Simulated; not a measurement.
# Monolayer NiCl2 (1H type, a generated structure): what a tunnelling microscope would see, part 2 of 3

Aim: relax monolayer NiCl2 (1H type, a generated structure), then simulate its STM images at several biases.

DFT PBE+D3(BJ), scalar-relativistic, plane waves, PAW.

## 3. The cell for the images

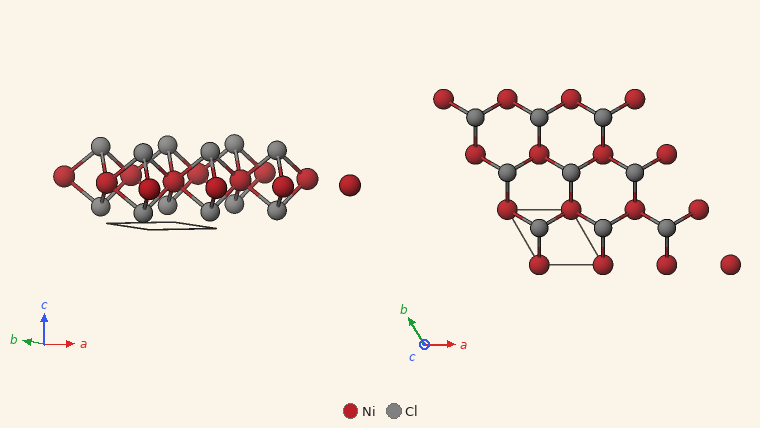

Clean surface before relaxation, seen from the side (left, normal up) and from above (right); nickel red, chlorine grey. 3×3 surface cells are drawn (two deep in side views), with atoms on the cell's edges repeated; the outline under the slab is one cell, and the vacuum is left out.

## 4. Relaxing the atoms

input.yaml

```yaml
crystal:
  lattice:
    - [3.33798904, 0.0, 0.0]
    - [-1.66899452, 2.8907833062, 0.0]
    - [0.0, 0.0, 19.9814868028]
  atoms:
    - { symbol: Ni, position: [0.0, 0.0, 0.4962161993], spin: 1.59 }
    - { symbol: Cl, position: [0.3333333333, 0.6666666667, 0.5746062301], spin: 0.23 }
    - { symbol: Cl, position: [0.3333333333, 0.6666666667, 0.4253937699], spin: 0.27 }
basis:
  ecutwfc: 420.0
  fft_grid_basis: typed
kpoints:
  mp_grid: { grid: [9, 9, 1] }
hamiltonian:
  xc: pbe
  dispersion: d3bj
  pseudopotentials: { kind: paw }
scf:
  occupations: { method: gaussian, width: 0.05 }
output:
  forces: true
  eigenvalues: true
  populations: true
efield:
  axis: 3
  dipole_correction: true
  ramp_width: 0.04
magnetization:
  spin_polarized: true
relax:
  adjacent_minimum: "off"
  f_tol: 0.04
  max_steps: 40
```

Command:

```bash
$ dft run input.yaml --threads 1 --pin off --max-ram 2211MiB --backend cpu --events-out ev --progress --plain --runs-dir out
```

Log:

```text
Warning: RAYON_NUM_THREADS=1 ignored (pool sized by the plan → 1); use --threads N
Engine: dft, aarch64-unknown-linux-gnu
Pseudopotentials: kind: paw
Pseudopotential: Ni, paw, valence charge 18, recommended cutoff 420 eV (normal), Ni.paw
Pseudopotential: Cl, paw, valence charge 7, recommended cutoff 420 eV (normal), Cl.paw
Functional definition: PBE
  parameter kappa = 0.804
  parameter beta = 0.06672455060314922
  exchange = pbe_x(kappa = kappa, mu = beta*pi^2/3)
  correlation = pbe_c(beta = beta)
Crystal: 3 atoms, lattice volume = 192.809 Å³
Basis set: ecut = 420 eV, 3823 PW (Γ), exchange–correlation on 48×48×270 points (8 copies of the dense FFT grid, shifted against one another)
Bands: 22, of which v1, the nominal top of the filled ones, is band 16 counted from 1 (15 counted from 0)
Symmetry: 6 space group operations
k-points: 12 of 81 (time reversal used)
Non-local potential: Ni, projectors of the file, l = 0: 3, l = 1: 2, l = 2: 3, l = 3: 1
Non-local potential: Cl, projectors of the file, l = 0: 2, l = 1: 2, l = 2: 2
PAW form: soft (Blöchl's): semilocal exchange-correlation on the pseudo side does not see the compensation charge
PAW one-centre angular grid: Ni, 590 points (default); XC on 64 Gauss nodes
PAW one-centre angular grid: Cl, 110 points (default); XC on 64 Gauss nodes
Initial density: superposition of atomic densities (neutral atoms: chi_scale 0, normalization atom)
Starting moments: Σ|m| = 2.09 μB on 3 of 3 sites
Initial wavefunctions: pseudopotential atomic-orbital guess
Functional: x = pbe(κ = 0.804, μ = 0.2195149727645171), c = pbe(β = 0.06672455060314922)
iter 1 solved again at ethr=2.08e-3 eV; its pass at ethr=3.10e-3 eV (dr2=6.65e-1 eV) is discarded
SCF iter   1: F=—  HF=-7998.419157 eV  |F-HF|=—  |Δ(HF+E_count)|=         —  Δρ=2.21e-2 (↑1.37e-2 ↓2.21e-2)  dr2=6.63e-1  dr2_m=2.40e-1  M=2.000 μB ∫|m|=2.029 μB  β_m=1.00  ethr=2.08e-3  p=-0.000 e·Å  D=-1.04e-6 V/Å  ΔV_dip=0.00 eV  dr2_dipole=2.16e-2  V_vac-E_F(+/−)=5.68/5.68 eV  ⟨swp⟩=1.0  Hψ=3894  notcnv=0
Mixer restart at iter 1: flushing history
efield: sawtooth ramp at fractional position 0.9800 (placed from the atoms, in the widest stretch of the axis that holds none; the zero of the levels goes with the place), width 0.0400; the density the first Hamiltonian is built on has a dipole p = -0.000 e·Å; the dipole correction subtracts the counter field D = -1.04e-6 V/Å, which shifts the + side's vacuum level by +0.00 eV against the − side's; the planar-averaged density in the ramp window peaks in size at 2.8e-6 e/Å³
preconditioner: auto → LDOS  [metal: Δε(μ)=0.010 eV  Ē_g=10.510 eV  σ=0.050 eV  W_gap=0.11  n_scr=12 (ndim 8)  ℏωp=13.1 eV  f_vac=0.684  D(μ)=5.56/eV (n_scr^D=44)]
spin=Collinear: LDOS preconditioning applied to the charge; magnetization (m = ρ↑ − ρ↓) channel mixes plain (no charge-response kernel on spin).
SCF iter   2: F=—  HF=-7999.189503 eV  |F-HF|=—  |Δ(HF+E_count)|=   7.70e-1  Δρ=1.26e-2 (↑8.59e-3 ↓1.26e-2)  dr2=2.67e-1  dr2_m=1.51e-2  M=2.000 μB ∫|m|=2.068 μB  β_m=1.00  ethr=2.07e-3  p=-0.006 e·Å  D=-5.47e-3 V/Å  ΔV_dip=0.11 eV  dr2_dipole=1.97e-2  V_vac-E_F(+/−)=5.67/5.56 eV  ⟨swp⟩=3.5  Hψ=1100  notcnv=0  defer=1  κ⁻¹=1.0e0(r=1)
preconditioner: auto → none  [insulator: Δε(μ)=0.053 eV  Ē_g=10.534 eV  σ=0.050 eV  W_gap=0.54  n_scr=12 (ndim 8)  ℏωp=13.1 eV  f_vac=0.685  D(μ)=2.21/eV (n_scr^D=8)  ε∞_Penn≈2.5]
density mixer auto → broyden: gapped, with few screened modes (density of states about μ 1.48 of a free-electron gas's, 12 screened modes)
SCF iter   3: F=—  HF=-7999.895806 eV  |F-HF|=—  |Δ(HF+E_count)|=         —  Δρ=1.07e-2 (↑6.37e-3 ↓1.07e-2)  dr2=1.95e-1  dr2_m=3.02e-2  M=2.000 μB ∫|m|=2.084 μB  β_m=1.00  ethr=8.35e-4  p=-0.069 e·Å  D=-6.46e-2 V/Å  ΔV_dip=1.29 eV  dr2_dipole=6.47e-3  V_vac-E_F(+/−)=5.92/4.63 eV  ⟨swp⟩=3.1  Hψ=989  notcnv=0  defer=37  κ⁻¹=1.0e0(r=1)
SCF iter   4: F=—  HF=-8000.488320 eV  |F-HF|=—  |Δ(HF+E_count)|=   5.93e-1  Δρ=2.95e-2 (↑9.62e-3 ↓2.95e-2)  dr2=3.05e0  dr2_m=1.87e-1  M=2.000 μB ∫|m|=2.062 μB  β_m=1.00  ethr=1.56e-4  p=0.048 e·Å  D=4.49e-2 V/Å  ΔV_dip=-0.90 eV  dr2_dipole=1.21e-1  V_vac-E_F(+/−)=6.76/7.66 eV  ⟨swp⟩=4.5  Hψ=1757  notcnv=0  defer=40  κ⁻¹=1.0e0(r=1)
SCF iter   5: F=—  HF=-8000.206324 eV  |F-HF|=—  |Δ(HF+E_count)|=   2.82e-1  Δρ=1.38e-2 (↑5.62e-3 ↓1.38e-2)  dr2=5.11e-1  dr2_m=5.46e-2  M=2.000 μB ∫|m|=2.100 μB  β_m=1.00  ethr=1.56e-4  p=-0.109 e·Å  D=-1.02e-1 V/Å  ΔV_dip=2.04 eV  dr2_dipole=5.10e-2  V_vac-E_F(+/−)=6.87/4.83 eV  ⟨swp⟩=4.8  Hψ=1786  notcnv=0  defer=41  κ⁻¹=3.6e-2(r=2)
SCF iter   6: F=—  HF=-8000.219953 eV  |F-HF|=—  |Δ(HF+E_count)|=   1.36e-2  Δρ=2.47e-3 (↑2.47e-3 ↓2.18e-3)  dr2=1.43e-2  dr2_m=9.16e-4  M=2.000 μB ∫|m|=2.078 μB  β_m=1.00  ethr=1.56e-4  p=-0.035 e·Å  D=-3.33e-2 V/Å  ΔV_dip=0.67 eV  dr2_dipole=1.57e-3  V_vac-E_F(+/−)=6.52/5.85 eV  ⟨swp⟩=3.3  Hψ=1318  notcnv=0  defer=37  κ⁻¹=1.2e-2(r=3)
SCF iter   7: F=—  HF=-8000.232706 eV  |F-HF|=—  |Δ(HF+E_count)|=   1.28e-2  Δρ=1.75e-3 (↑1.53e-3 ↓1.75e-3)  dr2=7.76e-3  dr2_m=3.65e-4  M=2.000 μB ∫|m|=2.076 μB  β_m=1.00  ethr=4.46e-5  p=-0.049 e·Å  D=-4.64e-2 V/Å  ΔV_dip=0.93 eV  dr2_dipole=2.31e-4  V_vac-E_F(+/−)=6.66/5.73 eV  ⟨swp⟩=2.6  Hψ=975  notcnv=0  defer=37  κ⁻¹=1.0e-3(r=4)
SCF iter   8: F=—  HF=-8000.241252 eV  |F-HF|=—  |Δ(HF+E_count)|=   8.55e-3  Δρ=1.12e-3 (↑8.22e-4 ↓1.12e-3)  dr2=1.55e-3  dr2_m=1.48e-4  M=2.000 μB ∫|m|=2.075 μB  β_m=1.00  ethr=2.43e-5  p=-0.045 e·Å  D=-4.20e-2 V/Å  ΔV_dip=0.84 eV  dr2_dipole=6.80e-6  V_vac-E_F(+/−)=6.58/5.74 eV  ⟨swp⟩=2.2  Hψ=808  notcnv=0  defer=37  κ⁻¹=1.1e-4(r=5)
SCF iter   9: F=—  HF=-8000.244279 eV  |F-HF|=—  |Δ(HF+E_count)|=   3.03e-3  Δρ=5.77e-4 (↑4.54e-4 ↓5.77e-4)  dr2=3.44e-4  dr2_m=3.00e-5  M=2.000 μB ∫|m|=2.075 μB  β_m=1.00  ethr=4.86e-6  p=-0.045 e·Å  D=-4.26e-2 V/Å  ΔV_dip=0.85 eV  dr2_dipole=2.66e-6  V_vac-E_F(+/−)=6.55/5.70 eV  ⟨swp⟩=2.5  Hψ=910  notcnv=0  defer=37  κ⁻¹=2.3e-5(r=6)
SCF iter  10: F=—  HF=-8000.245258 eV  |F-HF|=—  |Δ(HF+E_count)|=   9.79e-4  Δρ=3.01e-4 (↑1.89e-4 ↓3.01e-4)  dr2=7.80e-5  dr2_m=6.95e-6  M=2.000 μB ∫|m|=2.075 μB  β_m=1.00  ethr=1.08e-6  p=-0.045 e·Å  D=-4.20e-2 V/Å  ΔV_dip=0.84 eV  dr2_dipole=2.36e-6  V_vac-E_F(+/−)=6.52/5.68 eV  ⟨swp⟩=2.0  Hψ=962  notcnv=0  defer=37  κ⁻¹=1.9e-6(r=7)
SCF iter  11: F=—  HF=-8000.245407 eV  |F-HF|=—  |Δ(HF+E_count)|=   1.49e-4  Δρ=1.73e-4 (↑1.21e-4 ↓1.73e-4)  dr2=2.58e-5  dr2_m=2.57e-6  M=2.000 μB ∫|m|=2.075 μB  β_m=1.00  ethr=2.44e-7  p=-0.044 e·Å  D=-4.12e-2 V/Å  ΔV_dip=0.82 eV  dr2_dipole=3.42e-8  V_vac-E_F(+/−)=6.51/5.69 eV  ⟨swp⟩=2.5  Hψ=939  notcnv=0  defer=37  κ⁻¹=5.2e-7(r=8)
SCF iter  12: F=—  HF=-8000.245482 eV  |F-HF|=—  |Δ(HF+E_count)|=   7.43e-5  Δρ=6.03e-5 (↑4.12e-5 ↓6.03e-5)  dr2=3.93e-6  dr2_m=7.30e-7  M=2.000 μB ∫|m|=2.075 μB  β_m=1.00  ethr=8.06e-8  p=-0.044 e·Å  D=-4.11e-2 V/Å  ΔV_dip=0.82 eV  dr2_dipole=2.19e-7  V_vac-E_F(+/−)=6.52/5.69 eV  ⟨swp⟩=2.0  Hψ=928  notcnv=0  defer=37  κ⁻¹=1.3e-7(r=8)
SCF iter  13: F=-8000.245494 eV  HF=-8000.245491 eV  |F-HF|=2.63e-6  |Δ(HF+E_count)|=   9.06e-6  Δρ=3.81e-5 (↑2.30e-5 ↓3.81e-5)  dr2=1.89e-6  dr2_m=1.42e-7  M=2.000 μB ∫|m|=2.075 μB  ethr=1.23e-8  p=-0.044 e·Å  D=-4.10e-2 V/Å  ΔV_dip=0.82 eV  dr2_dipole=4.10e-10  V_vac-E_F(+/−)=6.52/5.70 eV  ⟨swp⟩=10.4  Hψ=2571  notcnv=0
SCF 1 converged in 13 iterations: F = -8000.245494 eV  dr2 = 1.89e-6
relax step   1: F+E_penalty+E_count = -8000.24549350 eV  Δ(F+E_penalty+E_count) = +0.000e0 eV  max|allowed force component| = 1.301e-3 eV/Å  Δτ_max = 0.0000 Å  (13 SCF iters, dr2 threshold 4.00e-5 eV, accepted)
Initial density: handed on by an earlier stage of this run
Starting moments: Σ|m| = 2.09 μB on 3 of 3 sites; this step starts from the density that it was given
Initial wavefunctions: those handed on with the density
iter 1 solved again at ethr=3.27e-9 eV; its pass at ethr=3.10e-3 eV (dr2=1.05e-6 eV) is discarded
SCF iter   1: F=—  HF=-8000.245490 eV  |F-HF|=—  |Δ(HF+E_count)|=         —  Δρ=2.48e-5 (↑2.22e-5 ↓2.48e-5)  dr2=1.05e-6  dr2_m=2.56e-8  M=2.000 μB ∫|m|=2.075 μB  β_m=1.00  ethr=3.27e-9  p=-0.044 e·Å  D=-4.10e-2 V/Å  ΔV_dip=0.82 eV  dr2_dipole=6.22e-9  V_vac-E_F(+/−)=6.51/5.70 eV  ⟨swp⟩=1.0  Hψ=1632  notcnv=0
efield: sawtooth ramp at fractional position 0.9800 (handed on by an earlier solve), width 0.0400; the density the first Hamiltonian is built on has a dipole p = -0.044 e·Å; the dipole correction subtracts the counter field D = -4.10e-2 V/Å, which shifts the + side's vacuum level by +0.82 eV against the − side's; the planar-averaged density in the ramp window peaks in size at 9.4e-6 e/Å³
preconditioner: auto → none  [insulator: Δε(μ)=0.065 eV  Ē_g=10.864 eV  σ=0.050 eV  W_gap=0.60  n_scr=12 (ndim 8)  ℏωp=13.1 eV  f_vac=0.688  D(μ)=0.70/eV (n_scr^D=4)  ε∞_Penn≈2.5]
SCF iter   2: F=—  HF=-8000.245492 eV  |F-HF|=—  |Δ(HF+E_count)|=   1.53e-6  Δρ=2.14e-5 (↑1.63e-5 ↓2.14e-5)  dr2=6.07e-7  dr2_m=2.03e-8  M=2.000 μB ∫|m|=2.075 μB  β_m=1.00  ethr=3.27e-9  p=-0.044 e·Å  D=-4.10e-2 V/Å  ΔV_dip=0.82 eV  dr2_dipole=9.10e-9  V_vac-E_F(+/−)=6.51/5.69 eV  ⟨swp⟩=1.1  Hψ=557  notcnv=0  κ⁻¹=1.0e0(r=1)
density mixer auto → broyden: gapped, with few screened modes (density of states about μ 1.21 of a free-electron gas's, 12 screened modes)
SCF iter   3: F=—  HF=-8000.245493 eV  |F-HF|=—  |Δ(HF+E_count)|=   1.16e-6  Δρ=1.53e-5 (↑1.19e-5 ↓1.53e-5)  dr2=2.80e-7  dr2_m=9.02e-9  M=2.000 μB ∫|m|=2.075 μB  β_m=1.00  ethr=1.90e-9  p=-0.044 e·Å  D=-4.10e-2 V/Å  ΔV_dip=0.82 eV  dr2_dipole=5.34e-9  V_vac-E_F(+/−)=6.51/5.70 eV  ⟨swp⟩=1.8  Hψ=794  notcnv=0  κ⁻¹=4.9e-1(r=2)
SCF iter   4: F=—  HF=-8000.245494 eV  |F-HF|=—  |Δ(HF+E_count)|=   1.05e-6  Δρ=8.97e-6 (↑5.66e-6 ↓8.97e-6)  dr2=7.80e-8  dr2_m=5.40e-9  M=2.000 μB ∫|m|=2.075 μB  β_m=1.00  ethr=8.76e-10  p=-0.044 e·Å  D=-4.10e-2 V/Å  ΔV_dip=0.82 eV  dr2_dipole=1.29e-9  V_vac-E_F(+/−)=6.51/5.69 eV  ⟨swp⟩=2.0  Hψ=911  notcnv=0  κ⁻¹=2.0e-2(r=3)
SCF iter   5: F=—  HF=-8000.245494 eV  |F-HF|=—  |Δ(HF+E_count)|=   1.63e-7  Δρ=4.54e-6 (↑3.61e-6 ↓4.54e-6)  dr2=1.97e-8  dr2_m=4.90e-10  M=2.000 μB ∫|m|=2.075 μB  β_m=1.00  ethr=2.44e-10  p=-0.044 e·Å  D=-4.10e-2 V/Å  ΔV_dip=0.82 eV  dr2_dipole=5.65e-11  V_vac-E_F(+/−)=6.51/5.70 eV  ⟨swp⟩=2.5  Hψ=914  notcnv=0  κ⁻¹=1.1e-2(r=4)
SCF iter   6: F=-8000.245494 eV  HF=-8000.245494 eV  |F-HF|=1.55e-8  |Δ(HF+E_count)|=   6.03e-8  Δρ=1.92e-6 (↑1.64e-6 ↓1.92e-6)  dr2=6.32e-9  dr2_m=1.77e-10  M=2.000 μB ∫|m|=2.075 μB  ethr=6.17e-11  p=-0.044 e·Å  D=-4.10e-2 V/Å  ΔV_dip=0.82 eV  dr2_dipole=8.99e-12  V_vac-E_F(+/−)=6.51/5.70 eV  ⟨swp⟩=6.6  Hψ=2351  notcnv=0
SCF 2 converged in 6 iterations: F = -8000.245494 eV  dr2 = 6.32e-9
relax step   2: F+E_penalty+E_count = -8000.24549414 eV  Δ(F+E_penalty+E_count) = -6.424e-7 eV  max|allowed force component| = 7.619e-4 eV/Å  Δτ_max = 0.0000 Å  (6 SCF iters, accepted)
SCF converged after 6 iterations
Stability not checked: this state was not tested for a lower state beside it, because the mixer in use, unlike msr1, does not test its closes by its own steps (another_mixer; see scf.mixing.algorithm and scf.lower_state_search)
Magnetization: 2.0000 μB (17.0000 up, 15.0000 down)
Absolute magnetization: 2.0744 μB (∫|ρ↑−ρ↓|, with the PAW one-centre terms)
Spin contamination: 0.0035 ħ² per cell (⟨S²⟩ above its minimum at these occupations)
Per-site moments (μB) at R_I (Å): [(1.4435145630434456, 0.9862693775478042), (0.21262256575825786, 1.024421744486259), (0.2463526180550421, 0.9862693775478042)]
Free energy (F): -8000.245494 eV
Harris-Foulkes:  -8000.245494 eV  (|F-HF|=1.55e-8)
Internal energy: -8000.244626 eV  (E = F + TS)
E sigma→0 (E₀):  -8000.245060 eV
Entropy (-TS):   -0.000868 eV (-0.289 meV/atom)
Fermi energy:    -2.356658 eV
Dipole field:    D = -0.040959 V/Å  (p = -0.043643 e·Å, saw-weighted, corrected)
Work function:   Φ+ = 6.5134 eV   Φ− = 5.6950 eV
Levels:          The Fermi level and band energies are counted from a zero that moves with the ramp; work functions are not
--- Per-component energies (eV) ---
  E_band       = -785.529923
  E_kinetic    = 598.771520
  E_local      = -26115.343198  (includes V_loc(G=0)·N_el)
  E_nonlocal   = 700.905953
  E_hartree    = 12452.812839
  E_xc         = -295.638042
  E_vxc        = -348.850347  (∫ρ·V_xc dr)
  E_paw        = -2952.954022  (= ΣΔE_a)
  E_vpaw       = -526.592543  (= ΣTr[D̂ρ^β])
  E_aug_tail   = 0.000705  (compensation charges beyond the density's cutoff)
  E_efield     = 0.000894  (sawtooth field / dipole correction)
  E_vefield    = -0.053954  (∫n·V_field dr)
  E_ewald      = 7611.761056
  E_disp       = -0.562332  (pairwise vdW)
  E_smearing   = -0.000868  (= −TS)
  E_closure    = -0.000000  (closes the sum)
  Σ components = -8000.245494   (vs F -8000.245494, Δ=0.00e0)
--- Forces (eV/Å), atoms counted from 1 ---
  atom   1  Ni     0.00000000     0.00000000    -0.00071625
  atom   2  Cl     0.00000000     0.00000000     0.00076643
  atom   3  Cl     0.00000000     0.00000000    -0.00003662
  max |Σ_I F_I| component: 1.36e-5 eV/Å
--- Band table (eV; the first three rows and the last of 24) ---
  k-point 0 ↑: bands = ["-106.7964", "-67.8276", "-66.8474", "-66.8474", "-18.8327", "-17.6354", "-8.2484", "-6.3366", "-6.3366", "-5.5206", "-5.5206", "-5.0712", "-4.6672", "-3.5090", "-3.5090", "-2.9448", "-2.9448", "1.2169", "3.0072", "3.6537", "4.1754", "4.6194"]
  k-point 1 ↑: bands = ["-106.7964", "-67.8275", "-66.8478", "-66.8475", "-18.7467", "-17.5614", "-8.1352", "-6.5487", "-6.3804", "-5.7685", "-5.5206", "-4.9486", "-4.7057", "-3.7923", "-3.5224", "-3.2463", "-3.0366", "1.6911", "3.2164", "3.9061", "4.3592", "5.0436"]
  k-point 2 ↑: bands = ["-106.7963", "-67.8274", "-66.8491", "-66.8478", "-18.5177", "-17.3638", "-7.8402", "-7.1652", "-6.5077", "-6.2887", "-5.4864", "-5.0688", "-4.8123", "-4.0028", "-3.6361", "-3.6310", "-3.1796", "2.4642", "3.6706", "4.4477", "4.7647", "5.2369"]
  k-point 11 ↓: bands = ["-104.9834", "-65.6622", "-65.2859", "-65.2855", "-17.5715", "-16.5351", "-7.5949", "-7.3201", "-6.7388", "-6.3957", "-6.1305", "-4.8090", "-3.8443", "-3.5078", "-2.6252", "-2.0050", "-1.8054", "3.1980", "3.2647", "7.2490", "7.4327", "7.5194"]
--- Relaxed structure (2 steps of the walk, 2 accepted, 0 SCFs on fresh bases) ---
  F+E_penalty+E_count = -8000.24549414 eV   max|allowed force component| = 7.619e-4 eV/Å
  atoms:
    - { symbol: Ni, position: [0.0, -3.700743415524895e-17, 0.4962161993] }
    - { symbol: Cl, position: [0.33333333333333337, 0.6666666666666667, 0.5746062301000001] }
    - { symbol: Cl, position: [0.33333333333333337, 0.6666666666666667, 0.4253937699] }
--- Löwdin populations: 3 sites ---
  site symbol       q [e]    m [muB]
     0     Ni     17.0797     1.4024
     1     Cl      7.3901     0.2724
     2     Cl      7.3342     0.3408
  spilling = 0.006126 (of n_electrons = 32.000000)
```

Run time: 26 s. Hardware: 1 thread of Arm Neoverse V2, shared host; peak memory 0.43 GiB.

Step by step:

| step | E - E(step 1) (eV/cell) | largest force component (eV/Å) |
| --- | --- | --- |
| 1 | 0.0000 | 0.0013 |
| 2 | 0.0000 | 0.0008 |

Step 1 is the start.

From the log: work function 6.51 eV (top face), 5.69 eV (bottom face); dipole along +c -0.044 e·Å per cell.

(Part 2 of 3 ends here.)
